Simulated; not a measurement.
# W2Cl: what a guessed cell relaxes into, part 2 of 3

Aim: relax a trial structure of W2Cl and see where it ends.

DFT PBE, scalar-relativistic, plane waves, PAW. Earlier steps stand in the parts before.

### 3 Rough relaxation on the coarse mesh

input.yaml

```yaml
crystal:
  lattice:
    - [0.0, 4.14569761, 4.14569761]
    - [4.14569761, 0.0, 4.14569761]
    - [4.14569761, 4.14569761, 0.0]
  atoms:
    - { symbol: W, position: [0.125, 0.125, 0.125] }
    - { symbol: W, position: [0.125, 0.125, 0.625] }
    - { symbol: W, position: [0.125, 0.625, 0.125] }
    - { symbol: W, position: [0.625, 0.125, 0.125] }
    - { symbol: Cl, position: [0.75, 0.75, 0.75] }
    - { symbol: Cl, position: [0.5, 0.5, 0.5] }
basis:
  ecutwfc: 420
kpoints:
  mp_grid: { grid: [4, 4, 4] }
hamiltonian:
  xc: pbe
scf:
  occupations: { method: gaussian, width: 0.1 }
  lower_state_search: "off"
output:
  forces: true
  stress: true
  eigenvalues: true
relax:
  adjacent_minimum: "off"
  f_tol: 0.04
  max_steps: 70
  cell: { stress_tol: 0.4 }
```

On the command line:

```bash
$ dft run input.yaml --threads 1 --pin off --max-ram 2560MiB --backend cpu --events-out ev --progress --plain --runs-dir out
```

What it wrote:

```text
Warning: RAYON_NUM_THREADS=1 ignored (pool sized by the plan → 1); use --threads N
Engine: dft, x86_64-unknown-linux-gnu
Pseudopotentials: kind: paw
Pseudopotential: W, paw, valence charge 14, recommended cutoff 420 eV (normal), W.paw
Pseudopotential: Cl, paw, valence charge 7, recommended cutoff 420 eV (normal), Cl.paw
Functional definition: PBE
  parameter kappa = 0.804
  parameter beta = 0.06672455060314922
  exchange = pbe_x(kappa = kappa, mu = beta*pi^2/3)
  correlation = pbe_c(beta = beta)
Crystal: 6 atoms, lattice volume = 142.503 Å³
Basis set: ecut = 420 eV, 2733 PW (Γ), exchange–correlation on 80×80×80 points (8 copies of the dense FFT grid, shifted against one another)
Bands: 42, of which v1, the nominal top of the filled ones, is band 35 counted from 1 (34 counted from 0)
Symmetry: 48 space group operations
Space group: Fd-3m (ITA 227), of the structure as read, at distance tolerance 5.2e-5 Å
k-points: 8 of 64
Non-local potential: W, projectors of the file, l = 0: 3, l = 1: 2, l = 2: 2, l = 3: 1
Non-local potential: Cl, projectors of the file, l = 0: 2, l = 1: 2, l = 2: 2
PAW form: soft (Blöchl's): semilocal exchange-correlation on the pseudo side does not see the compensation charge
PAW one-centre angular grid: W, 590 points (default); XC on 64 Gauss nodes
PAW one-centre angular grid: Cl, 110 points (default); XC on 64 Gauss nodes
Initial density: superposition of atomic densities (neutral atoms: chi_scale 0, normalization atom), corrected by the library's trained network
Initial wavefunctions: pseudopotential atomic-orbital guess
Functional: x = pbe(κ = 0.804, μ = 0.2195149727645171), c = pbe(β = 0.06672455060314922)
SCF iter   1: F=—  HF=-43686.312269 eV  |F-HF|=—  |Δ(HF+E_count)|=         —  Δρ=6.45e-3  dr2=8.79e-2  ethr=1.77e-3  ⟨swp⟩=5.2  Hψ=1225  notcnv=0
preconditioner: auto → Kerker (q_TF=auto, 2.423 Å⁻¹)  [metal: Δε(μ)=0.051 eV  Ē_g=4.587 eV  σ=0.100 eV  W_gap=0.28  n_scr=26 (ndim 8)  ℏωp=19.2 eV  f_vac=0.000  D(μ)=15.65/eV (n_scr^D=180)]
SCF iter   2: F=—  HF=-43686.299172 eV  |F-HF|=—  |Δ(HF+E_count)|=   1.31e-2  Δρ=3.18e-3  dr2=3.32e-2  ethr=1.26e-4  ⟨swp⟩=1.0  Hψ=400  notcnv=0
SCF iter   3: F=—  HF=-43686.293425 eV  |F-HF|=—  |Δ(HF+E_count)|=   5.75e-3  Δρ=6.88e-4  dr2=1.94e-3  ethr=4.74e-5  ⟨swp⟩=2.0  Hψ=405  notcnv=0
SCF iter   4: F=—  HF=-43686.293119 eV  |F-HF|=—  |Δ(HF+E_count)|=   3.06e-4  Δρ=1.89e-4  dr2=1.06e-4  ethr=2.78e-6  ⟨swp⟩=2.0  Hψ=380  notcnv=0
SCF iter   5: F=—  HF=-43686.293137 eV  |F-HF|=—  |Δ(HF+E_count)|=   1.76e-5  Δρ=5.97e-5  dr2=5.65e-6  ethr=1.52e-7  ⟨swp⟩=2.0  Hψ=461  notcnv=0
SCF iter   6: F=—  HF=-43686.293128 eV  |F-HF|=—  |Δ(HF+E_count)|=   9.18e-6  Δρ=9.68e-6  dr2=1.27e-7  ethr=8.07e-9  ⟨swp⟩=2.0  Hψ=489  notcnv=0
SCF iter   7: F=-43686.293128 eV  HF=-43686.293128 eV  |F-HF|=6.42e-9  |Δ(HF+E_count)|=   9.01e-8  Δρ=2.65e-6  dr2=1.02e-8  ethr=1.43e-10  ⟨swp⟩=6.8  Hψ=1303  notcnv=0
SCF 1 converged in 7 iterations: F = -43686.293128 eV  dr2 = 1.02e-8
relax step   1: F+E_penalty+E_count = -43686.29312770 eV  Δ(F+E_penalty+E_count) = +0.000e0 eV  max|allowed force component| = 3.084e-17 eV/Å  Δτ_max = 0.0000 Å  P = -19.551 GPa  Ω = 142.503 Å³  (7 SCF iters, dr2 threshold 1.00e-7 eV, accepted)
Crystal: 6 atoms, lattice volume = 122.661 Å³
Basis set: ecut = 420 eV, 2421 PW (Γ), exchange–correlation on 80×80×80 points (8 copies of the dense FFT grid, shifted against one another)
Initial density: handed on by an earlier stage of this run
Initial wavefunctions: those handed on with the density
SCF iter   1: F=—  HF=-43688.720175 eV  |F-HF|=—  |Δ(HF+E_count)|=         —  Δρ=2.58e-2  dr2=2.85e0  ethr=3.10e-3  ⟨swp⟩=9.0  Hψ=1425  notcnv=0
preconditioner: auto → Kerker (q_TF=auto, 2.485 Å⁻¹)  [metal: Δε(μ)=0.036 eV  Ē_g=5.135 eV  σ=0.100 eV  W_gap=0.20  n_scr=26 (ndim 8)  ℏωp=20.7 eV  f_vac=0.000  D(μ)=10.65/eV (n_scr^D=136)]
SCF iter   2: F=—  HF=-43688.421922 eV  |F-HF|=—  |Δ(HF+E_count)|=   2.98e-1  Δρ=1.51e-2  dr2=1.11e0  ethr=3.10e-3  ⟨swp⟩=1.0  Hψ=400  notcnv=0  defer=1
SCF iter   3: F=—  HF=-43688.228210 eV  |F-HF|=—  |Δ(HF+E_count)|=   1.94e-1  Δρ=3.74e-3  dr2=2.37e-2  ethr=1.59e-3  ⟨swp⟩=2.2  Hψ=481  notcnv=0  defer=1
SCF iter   4: F=—  HF=-43688.222760 eV  |F-HF|=—  |Δ(HF+E_count)|=   5.45e-3  Δρ=1.14e-3  dr2=2.40e-3  ethr=3.38e-5  ⟨swp⟩=1.9  Hψ=497  notcnv=0  defer=4
SCF iter   5: F=—  HF=-43688.222558 eV  |F-HF|=—  |Δ(HF+E_count)|=   2.01e-4  Δρ=3.11e-4  dr2=1.18e-4  ethr=3.42e-6  ⟨swp⟩=2.2  Hψ=423  notcnv=0  defer=4
SCF iter   6: F=—  HF=-43688.222581 eV  |F-HF|=—  |Δ(HF+E_count)|=   2.30e-5  Δρ=8.30e-5  dr2=9.21e-6  ethr=1.69e-7  ⟨swp⟩=2.1  Hψ=459  notcnv=0  defer=4
SCF iter   7: F=-43688.222585 eV  HF=-43688.222585 eV  |F-HF|=1.21e-7  |Δ(HF+E_count)|=   3.34e-6  Δρ=1.62e-5  dr2=3.01e-7  ethr=8.57e-10  ⟨swp⟩=6.1  Hψ=1490  notcnv=0
SCF 2 converged in 7 iterations: F = -43688.222585 eV  dr2 = 3.01e-7
relax step   2: F+E_penalty+E_count = -43688.22258477 eV  Δ(F+E_penalty+E_count) = -1.929e0 eV  max|allowed force component| = 3.855e-17 eV/Å  Δτ_max = 0.0000 Å  P = -10.045 GPa  Ω = 122.661 Å³  energy of the carried Pulay correction = +3.083e-3 eV  (7 SCF iters, dr2 threshold 6.00e-7 eV, accepted)
Crystal: 6 atoms, lattice volume = 106.993 Å³
Basis set: ecut = 420 eV, 2085 PW (Γ), exchange–correlation on 80×80×80 points (8 copies of the dense FFT grid, shifted against one another)
SCF iter   1: F=—  HF=-43688.915498 eV  |F-HF|=—  |Δ(HF+E_count)|=         —  Δρ=2.59e-2  dr2=2.46e0  ethr=3.10e-3  ⟨swp⟩=7.8  Hψ=1351  notcnv=0
preconditioner: auto → Kerker (q_TF=auto, 2.542 Å⁻¹)  [metal: Δε(μ)=0.016 eV  Ē_g=5.826 eV  σ=0.100 eV  W_gap=0.09  n_scr=26 (ndim 8)  ℏωp=22.1 eV  f_vac=0.000  D(μ)=11.45/eV (n_scr^D=168)]
SCF iter   2: F=—  HF=-43688.648282 eV  |F-HF|=—  |Δ(HF+E_count)|=   2.67e-1  Δρ=1.52e-2  dr2=9.33e-1  ethr=3.10e-3  ⟨swp⟩=1.0  Hψ=400  notcnv=0  defer=1
SCF iter   3: F=—  HF=-43688.460422 eV  |F-HF|=—  |Δ(HF+E_count)|=   1.88e-1  Δρ=3.43e-3  dr2=3.99e-2  ethr=1.33e-3  ⟨swp⟩=2.1  Hψ=461  notcnv=0  defer=2
SCF iter   4: F=—  HF=-43688.451257 eV  |F-HF|=—  |Δ(HF+E_count)|=   9.16e-3  Δρ=9.59e-4  dr2=1.28e-3  ethr=5.70e-5  ⟨swp⟩=2.1  Hψ=480  notcnv=0  defer=7
SCF iter   5: F=—  HF=-43688.451175 eV  |F-HF|=—  |Δ(HF+E_count)|=   8.21e-5  Δρ=2.28e-4  dr2=5.64e-5  ethr=1.83e-6  ⟨swp⟩=2.0  Hψ=417  notcnv=0  defer=7
SCF iter   6: F=—  HF=-43688.451188 eV  |F-HF|=—  |Δ(HF+E_count)|=   1.31e-5  Δρ=5.32e-5  dr2=3.96e-6  ethr=8.06e-8  ⟨swp⟩=2.0  Hψ=442  notcnv=0  defer=7
SCF iter   7: F=-43688.451188 eV  HF=-43688.451188 eV  |F-HF|=7.14e-9  |Δ(HF+E_count)|=   3.50e-7  Δρ=9.18e-6  dr2=8.74e-8  ethr=8.57e-10  ⟨swp⟩=8.8  Hψ=1359  notcnv=0
SCF 3 converged in 7 iterations: F = -43688.451188 eV  dr2 = 8.74e-8
relax step   3: F+E_penalty+E_count = -43688.45118805 eV  Δ(F+E_penalty+E_count) = -2.286e-1 eV  max|allowed force component| = 1.480e-16 eV/Å  Δτ_max = 0.0000 Å  P = +7.560 GPa  Ω = 106.993 Å³  energy of the carried Pulay correction = +5.865e-3 eV  (7 SCF iters, dr2 threshold 6.00e-7 eV, accepted)
Crystal: 6 atoms, lattice volume = 113.202 Å³
Basis set: ecut = 420 eV, 2229 PW (Γ), exchange–correlation on 80×80×80 points (8 copies of the dense FFT grid, shifted against one another)
iter 1 solved again at ethr=5.93e-4 eV; its pass at ethr=3.10e-3 eV (dr2=4.15e-1 eV) is discarded
SCF iter   1: F=—  HF=-43688.660898 eV  |F-HF|=—  |Δ(HF+E_count)|=         —  Δρ=1.03e-2  dr2=4.14e-1  ethr=5.93e-4  ⟨swp⟩=1.0  Hψ=1660  notcnv=0
preconditioner: auto → Kerker (q_TF=auto, 2.518 Å⁻¹)  [metal: Δε(μ)=0.028 eV  Ē_g=5.818 eV  σ=0.100 eV  W_gap=0.15  n_scr=26 (ndim 8)  ℏωp=21.5 eV  f_vac=0.000  D(μ)=11.31/eV (n_scr^D=136)]
SCF iter   2: F=—  HF=-43688.607777 eV  |F-HF|=—  |Δ(HF+E_count)|=   5.31e-2  Δρ=6.01e-3  dr2=1.65e-1  ethr=5.91e-4  ⟨swp⟩=1.0  Hψ=336  notcnv=0
SCF iter   3: F=—  HF=-43688.570577 eV  |F-HF|=—  |Δ(HF+E_count)|=   3.72e-2  Δρ=1.42e-3  dr2=3.82e-3  ethr=2.35e-4  ⟨swp⟩=2.0  Hψ=429  notcnv=0
SCF iter   4: F=—  HF=-43688.569742 eV  |F-HF|=—  |Δ(HF+E_count)|=   8.35e-4  Δρ=2.81e-4  dr2=1.01e-4  ethr=5.46e-6  ⟨swp⟩=2.2  Hψ=546  notcnv=0
SCF iter   5: F=—  HF=-43688.569764 eV  |F-HF|=—  |Δ(HF+E_count)|=   2.22e-5  Δρ=6.91e-5  dr2=5.36e-6  ethr=1.45e-7  ⟨swp⟩=2.0  Hψ=467  notcnv=0
SCF iter   6: F=-43688.569767 eV  HF=-43688.569767 eV  |F-HF|=1.58e-7  |Δ(HF+E_count)|=   2.53e-6  Δρ=1.56e-5  dr2=2.45e-7  ethr=8.57e-10  ⟨swp⟩=8.5  Hψ=1347  notcnv=0
SCF 4 converged in 6 iterations: F = -43688.569767 eV  dr2 = 2.45e-7
relax step   4: F+E_penalty+E_count = -43688.56976684 eV  Δ(F+E_penalty+E_count) = -1.186e-1 eV  max|allowed force component| = 1.064e-16 eV/Å  Δτ_max = 0.0000 Å  P = -0.977 GPa  Ω = 113.202 Å³  energy of the carried Pulay correction = +4.722e-3 eV  (6 SCF iters, dr2 threshold 6.00e-7 eV, accepted)
Crystal: 6 atoms, lattice volume = 112.402 Å³
Basis set: ecut = 420 eV, 2133 PW (Γ), exchange–correlation on 80×80×80 points (8 copies of the dense FFT grid, shifted against one another)
iter 1 solved again at ethr=9.59e-6 eV; its pass at ethr=3.10e-3 eV (dr2=6.71e-3 eV) is discarded
SCF iter   1: F=—  HF=-43688.573748 eV  |F-HF|=—  |Δ(HF+E_count)|=         —  Δρ=1.28e-3  dr2=6.36e-3  ethr=9.59e-6  ⟨swp⟩=2.0  Hψ=1422  notcnv=0
preconditioner: auto → Kerker (q_TF=auto, 2.521 Å⁻¹)  [metal: Δε(μ)=0.084 eV  Ē_g=5.745 eV  σ=0.100 eV  W_gap=0.43  n_scr=26 (ndim 8)  ℏωp=21.6 eV  f_vac=0.000  D(μ)=9.66/eV (n_scr^D=112)]
SCF iter   2: F=—  HF=-43688.572971 eV  |F-HF|=—  |Δ(HF+E_count)|=   7.77e-4  Δρ=7.40e-4  dr2=2.46e-3  ethr=9.08e-6  ⟨swp⟩=1.0  Hψ=336  notcnv=0
SCF iter   3: F=—  HF=-43688.572419 eV  |F-HF|=—  |Δ(HF+E_count)|=   5.52e-4  Δρ=1.66e-4  dr2=7.86e-5  ethr=3.51e-6  ⟨swp⟩=2.0  Hψ=413  notcnv=0
SCF iter   4: F=—  HF=-43688.572386 eV  |F-HF|=—  |Δ(HF+E_count)|=   3.29e-5  Δρ=4.34e-5  dr2=1.78e-6  ethr=1.12e-7  ⟨swp⟩=2.1  Hψ=444  notcnv=0
iter 5 did not close the SCF: its close was put off for the readings that it lacked (scf_convergence_deferred on its scf_iter line)
SCF iter   5: F=-43688.572386 eV  HF=-43688.572386 eV  |F-HF|=3.12e-8  |Δ(HF+E_count)|=   3.00e-7  Δρ=7.57e-6  dr2=6.63e-8  ethr=2.54e-9  ⟨swp⟩=2.0  Hψ=451  notcnv=0
SCF iter   6: F=-43688.572386 eV  HF=-43688.572386 eV  |F-HF|=2.04e-9  |Δ(HF+E_count)|=   3.39e-8  Δρ=1.94e-6  dr2=3.45e-9  ethr=9.47e-11  ⟨swp⟩=2.6  Hψ=993  notcnv=0
SCF 5 converged in 6 iterations: F = -43688.572386 eV  dr2 = 3.45e-9
relax step   5: F+E_penalty+E_count = -43688.57238602 eV  Δ(F+E_penalty+E_count) = -2.619e-3 eV  max|allowed force component| = 1.742e-16 eV/Å  Δτ_max = 0.0000 Å  P = -0.008 GPa  Ω = 112.402 Å³  energy of the carried Pulay correction = +4.866e-3 eV  (6 SCF iters, dr2 threshold 6.00e-7 eV, accepted)
Initial wavefunctions: pseudopotential atomic-orbital guess (no wavefunctions were taken with the density)
iter 1 solved again at ethr=7.50e-8 eV; its pass at ethr=3.10e-3 eV (dr2=5.25e-5 eV) is discarded
SCF iter   1: F=—  HF=-43688.568971 eV  |F-HF|=—  |Δ(HF+E_count)|=         —  Δρ=3.39e-4  dr2=1.69e-5  ethr=7.50e-8  ⟨swp⟩=3.4  Hψ=2096  notcnv=0
preconditioner: auto → Kerker (q_TF=auto, 2.521 Å⁻¹)  [metal: Δε(μ)=0.077 eV  Ē_g=5.756 eV  σ=0.100 eV  W_gap=0.40  n_scr=26 (ndim 8)  ℏωp=21.6 eV  f_vac=0.000  D(μ)=9.82/eV (n_scr^D=112)]
SCF iter   2: F=—  HF=-43688.568978 eV  |F-HF|=—  |Δ(HF+E_count)|=   6.71e-6  Δρ=1.80e-4  dr2=4.61e-6  ethr=2.42e-8  ⟨swp⟩=1.0  Hψ=336  notcnv=0
SCF iter   3: F=—  HF=-43688.568978 eV  |F-HF|=—  |Δ(HF+E_count)|=   2.99e-7  Δρ=6.58e-6  dr2=2.04e-8  ethr=6.59e-9  ⟨swp⟩=2.1  Hψ=614  notcnv=0
iter 4 did not close the SCF: its close was put off for the readings that it lacked (scf_convergence_deferred on its scf_iter line)
SCF iter   4: F=-43688.568978 eV  HF=-43688.568978 eV  |F-HF|=1.28e-9  |Δ(HF+E_count)|=   2.44e-9  Δρ=1.66e-6  dr2=2.58e-9  ethr=2.91e-11  ⟨swp⟩=2.8  Hψ=565  notcnv=0
iter 5 did not close the SCF: its close was put off for the readings that it lacked (scf_convergence_deferred on its scf_iter line)
SCF iter   5: F=-43688.568978 eV  HF=-43688.568978 eV  |F-HF|=1.46e-11  |Δ(HF+E_count)|=  3.13e-10  Δρ=2.01e-7  dr2=5.31e-11  ethr=3.68e-12  ⟨swp⟩=2.2  Hψ=422  notcnv=0
SCF iter   6: F=-43688.568978 eV  HF=-43688.568978 eV  |F-HF|=1.46e-11  |Δ(HF+E_count)|=  1.46e-11  Δρ=5.27e-8  dr2=6.26e-12  ethr=1.00e-12  ⟨swp⟩=1.6  Hψ=735  notcnv=0
SCF 6 converged in 6 iterations: F = -43688.568978 eV  dr2 = 6.26e-12
relax step   6: F+E_penalty+E_count = -43688.56897819 eV  Δ(F+E_penalty+E_count) = +3.408e-3 eV  max|allowed force component| = 1.943e-16 eV/Å  Δτ_max = 0.0000 Å  P = -0.026 GPa  Ω = 112.402 Å³  stress off target by 2.64e-2 GPa  SCF on the basis re-selected at this cell (its energy is not comparable with the rows above)  (6 SCF iters)
basis re-selected at this cell: Δ(F+E_penalty+E_count) = +3.408e-3 eV, ΔP = -0.018 GPa vs the last step (what re-selecting the basis moved, of the pressure what is left beyond the Pulay correction that the steps carried, after the strain that the cell walked since its last selection, with what the two solves' SCF thresholds leave and, on support functions, any second-order correction that the steps lacked; it is no measure of the basis error at this ecutwfc). This SCF's stress stands 2.64e-2 GPa from its target on what of the cell is left free (relax.cell.stress_tol is 4.00e-1 GPa) and its largest allowed force component is 1.94e-16 eV/Å (relax.f_tol is 4.00e-2 eV/Å): within both
SCF converged after 6 iterations
Free energy (F): -43688.568978 eV
Harris-Foulkes:  -43688.568978 eV  (|F-HF|=1.46e-11)
Internal energy: -43688.519857 eV  (E = F + TS)
E sigma→0 (E₀):  -43688.544418 eV
Entropy (-TS):   -0.049121 eV (-8.187 meV/atom)
Fermi energy:    14.905867 eV
--- Per-component energies (eV) ---
  E_band       = -637.542095
  E_kinetic    = 2111.514531
  E_local      = -4137.931802  (includes V_loc(G=0)·N_el)
  E_nonlocal   = 70.862202
  E_hartree    = 1499.520136
  E_xc         = -1272.872357
  E_vxc        = -1187.514711  (∫ρ·V_xc dr)
  E_paw        = -35568.805968  (= ΣΔE_a)
  E_vpaw       = -493.512392  (= ΣTr[D̂ρ^β])
  E_aug_tail   = -0.000083  (compensation charges beyond the density's cutoff)
  E_ewald      = -6390.806516
  E_smearing   = -0.049121  (= −TS)
  E_closure    = -0.000000  (closes the sum)
  Σ components = -43688.568978   (vs F -43688.568978, Δ=0.00e0)
--- Forces (eV/Å), atoms counted from 1 ---
  atom   1  W      0.00000000     0.00000000     0.00000000
  atom   2  W      0.00000000    -0.00000000    -0.00000000
  atom   3  W      0.00000000     0.00000000     0.00000000
  atom   4  W      0.00000000     0.00000000     0.00000000
  atom   5  Cl     0.00000000     0.00000000     0.00000000
  atom   6  Cl    -0.00000000    -0.00000000    -0.00000000
  max |Σ_I F_I| component: 3.70e-17 eV/Å
--- Stress (GPa, compression-positive) ---
       -0.026387      -0.000000       0.000000
        0.000000      -0.026387       0.000000
        0.000000       0.000000      -0.026387
  P = ⅓ Tr σ = -0.0264 GPa (-0.264 kbar)
--- Band table (eV; the first three rows and the last of 8) ---
  k-point 0: bands = ["-59.0403", "-58.9041", "-58.9041", "-58.9041", "-24.1391", "-23.6273", "-23.6273", "-23.6273", "-23.4704", "-23.4704", "-22.9425", "-22.9425", "-22.9425", "-22.5810", "-22.5810", "-22.5810", "-1.9801", "-0.9786", "7.6389", "8.6231", "8.6231", "8.6231", "10.4229", "10.4229", "10.4229", "10.6974", "10.6974", "10.6974", "11.9692", "12.3262", "12.3262", "14.9988", "14.9988", "14.9988", "17.0137", "17.0137", "17.0137", "17.0510", "17.0510", "17.0510", "17.3239", "17.3239"]
  k-point 1: bands = ["-59.0262", "-58.9185", "-58.9041", "-58.9041", "-24.0166", "-23.5790", "-23.5790", "-23.5749", "-23.4270", "-23.4270", "-23.0203", "-23.0203", "-22.9424", "-22.7846", "-22.6039", "-22.6039", "-1.8470", "-1.0983", "7.7991", "8.7953", "8.7953", "9.0207", "9.8451", "10.1578", "10.1578", "11.2825", "11.3124", "11.3124", "12.7533", "12.7533", "13.3157", "14.2697", "14.4969", "14.4969", "15.6694", "16.2259", "16.2259", "16.7264", "16.7264", "16.7795", "16.9241", "17.1889"]
  k-point 2: bands = ["-59.0065", "-58.9384", "-58.9041", "-58.9041", "-23.8976", "-23.5500", "-23.5500", "-23.3613", "-23.2667", "-23.2667", "-23.2001", "-23.2001", "-23.1458", "-22.9424", "-22.6223", "-22.6223", "-1.6653", "-1.2607", "7.4787", "8.9918", "8.9918", "9.7613", "10.0625", "10.0625", "10.7269", "11.6543", "11.6543", "12.0452", "12.9237", "13.5444", "14.0386", "14.0386", "14.1640", "14.1640", "14.6705", "14.8855", "14.8855", "15.4849", "15.7495", "15.7495", "16.8382", "17.0677"]
  k-point 7: bands = ["-58.9726", "-58.9726", "-58.9041", "-58.9041", "-23.6079", "-23.6079", "-23.4737", "-23.4737", "-23.2576", "-23.2576", "-23.2406", "-23.2406", "-23.0414", "-23.0414", "-22.7069", "-22.7069", "-1.4541", "-1.4541", "8.1169", "8.1169", "9.5276", "9.5276", "10.5470", "10.5470", "11.1011", "11.1011", "12.2574", "12.2574", "13.4216", "13.4216", "13.4792", "13.4792", "14.4470", "14.4470", "14.7795", "14.7795", "15.0695", "15.0695", "15.3181", "15.3181", "16.6839", "16.6839"]
--- Relaxed structure (5 steps of the walk, 5 accepted, 1 SCFs on fresh bases) ---
  F+E_penalty+E_count = -43688.56897819 eV   max|allowed force component| = 1.943e-16 eV/Å   (the final SCF, on the basis selected at the relaxed cell)
  cell:  # Å, volume = 112.4018 Å³
    - [1.108243418313022e-33, 3.8304318674725804, 3.83043186747258]
    - [3.8304318674725804, 2.9616849929623307e-33, 3.83043186747258]
    - [3.8304318674725804, 3.8304318674725804, 3.2546688860120576e-33]
  atoms:
    - { symbol: W, position: [0.125, 0.125, 0.125] }
    - { symbol: W, position: [0.125, 0.125, 0.6249999999999999] }
    - { symbol: W, position: [0.125, 0.6249999999999999, 0.125] }
    - { symbol: W, position: [0.6249999999999999, 0.125, 0.125] }
    - { symbol: Cl, position: [0.75, 0.75, 0.75] }
    - { symbol: Cl, position: [0.5, 0.5, 0.5] }
```

Wall time 15 s (1 thread of Intel Xeon Platinum 8375C at 2.90GHz (Ice Lake), shared host); peak memory 0.46 GiB.

Step by step:

| step | E - E(step 1) (eV/cell) | largest force component (eV/Å) | pressure (GPa) | volume (Å³) |
| --- | --- | --- | --- | --- |
| 1 | 0.0000 | 0.0000 | -19.55 | 142.50 |
| 2 | -1.9295 | 0.0000 | -10.05 | 122.66 |
| 3 | -2.1581 | 0.0000 | 7.56 | 106.99 |
| 4 | -2.2766 | 0.0000 | -0.98 | 113.20 |
| 5 | -2.2793 | 0.0000 | -0.01 | 112.40 |
| 6 | -2.2759 | 0.0000 | -0.03 | 112.40 |

Step 1 is the start. Step 6 repeats the geometry before it on a plane-wave basis chosen anew for that cell, so its energy need not be comparable with the rows above.

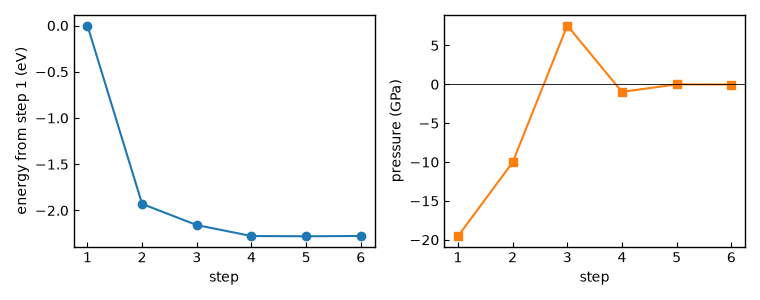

Energy and pressure along the relaxation.

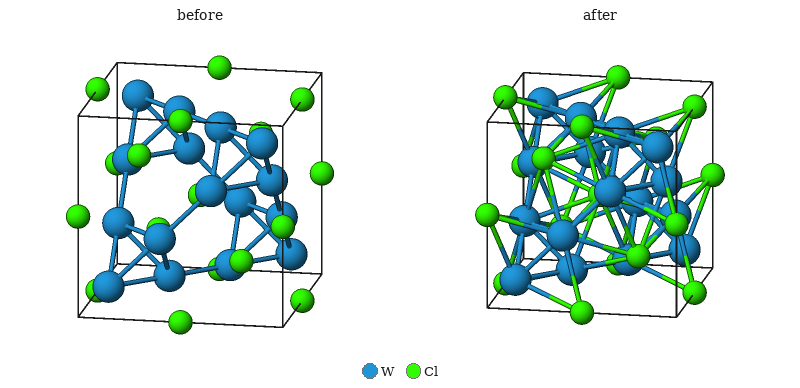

The structure before (left) and after (right) the relaxation, drawn at the same scale.

Lengths and angles in the start's conventional setting:

|  | before | after | change |
| --- | --- | --- | --- |
| a (Å) | 8.291 | 7.661 | -7.6 % |
| b (Å) | 8.291 | 7.661 | -7.6 % |
| c (Å) | 8.291 | 7.661 | -7.6 % |
| volume (Å³/atom) | 23.75 | 18.73 | -21.1 % |
| shortest distance (Å) | 2.931 | 2.709 | -7.6 % |
| space group (0.01 Å) | Fd-3m | Fd-3m | same |

The run keeps the 48 symmetry operations of the start, so it could not have lowered the symmetry.

[end of part 2 of 3]
